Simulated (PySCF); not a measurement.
## Electronic structure of C₂H₁₀SSi₂ (SMILES [SiH3]C([SiH3])CS) in real space

Input

```
{"job": {"kind": "nmr", "xc": "PBE0", "basis": "pcSseg-1"}, "charge": 0, "multiplicity": 1}
Si     1.926666    -0.436849     0.174325
C      0.030943    -0.242041     0.270102
Si    -0.543539     1.526279     0.723945
C     -0.592460    -0.698240    -1.032218
S     -2.414093    -0.514373    -1.066154
H      2.500674    -0.125162     1.481129
H      2.459319     0.455978    -0.854954
H      2.247384    -1.823456    -0.180148
H     -0.321257    -0.911612     1.064035
H      0.347551     2.034551     1.767841
H     -1.912112     1.508284     1.238452
H     -0.457977     2.362121    -0.472026
H     -0.373556    -1.744310    -1.255097
H     -0.252056    -0.087876    -1.868720
H     -2.649901    -1.295304    -0.012424
```

Launched as:

```sh
OMP_NUM_THREADS=1 python probes_run.py task.json out
```

Geometry: GFN2-xTB.

Theory: PBE0/pcSseg-1, SCF density, gas phase, non-relativistic in PySCF.

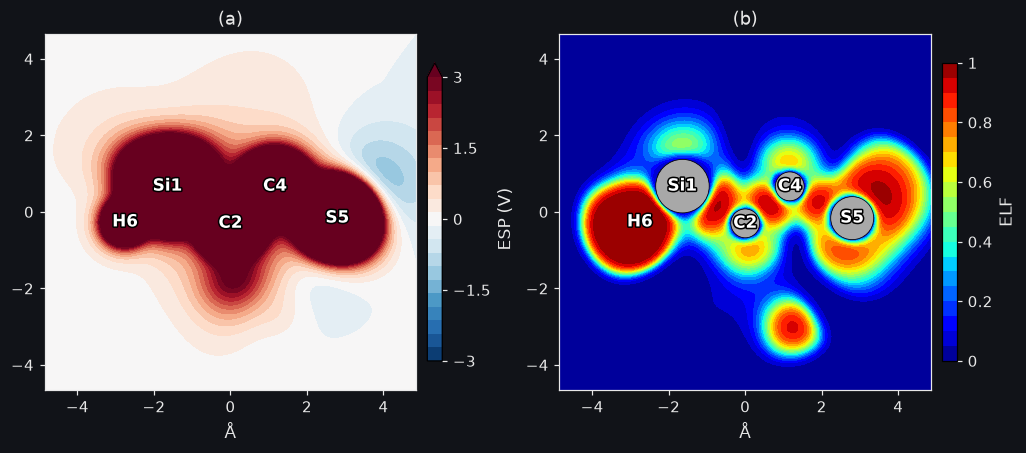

Figure 1. (a) molecular electrostatic potential; (b) ELF on the plane of atoms C2, C4 and S5. Grey discs cover the atomic cores in the ELF map.

> Describe what can be read from this map.

The section cuts through Si, C, S and H sites.
C–C (1.51 Å): the ELF peaks at about 0.95 between the atoms (a shared electron pair).
C–S (1.83 Å): the ELF peaks at about 0.90 between the atoms (a shared electron pair).
C–Si (1.91 Å): the ELF peaks at about 0.95 between the atoms (a shared electron pair).
Si–H (1.46 Å): the ELF climbs to about 1 towards the hydrogen, as it does in any bond to H.
The ELF also peaks beside S5, away from the bonds: lone-pair regions.
In this plane, outside the dense part of the molecule, the potential is most negative (−1.1 V) near S5.

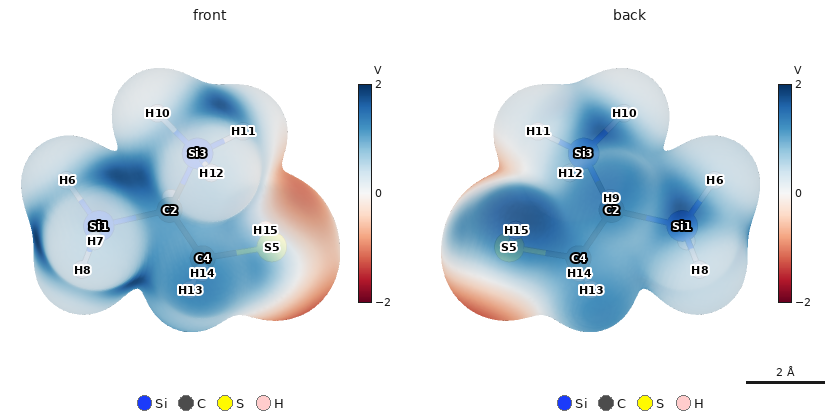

Figure 2. The electrostatic potential painted on the density surface at 0.004 e/bohr³, seen from the front and from behind; the colour scale runs from red (negative) to blue (positive).

> Describe the electrostatic potential map.

The most negative region (about −1.1 V) lies over S5, the most positive (about +1.8 V) over Si1, Si3 and H15.

> What dipole moment does the calculation give?

Its dipole moment is 1.48 D.

Timing: the PBE0/pcSseg-1 NMR shielding run behind this (15 atoms in its input) took 47 s on one thread of Arm Neoverse N1, with a peak memory of 0.73 GiB. The host was shared, so the time is rough.
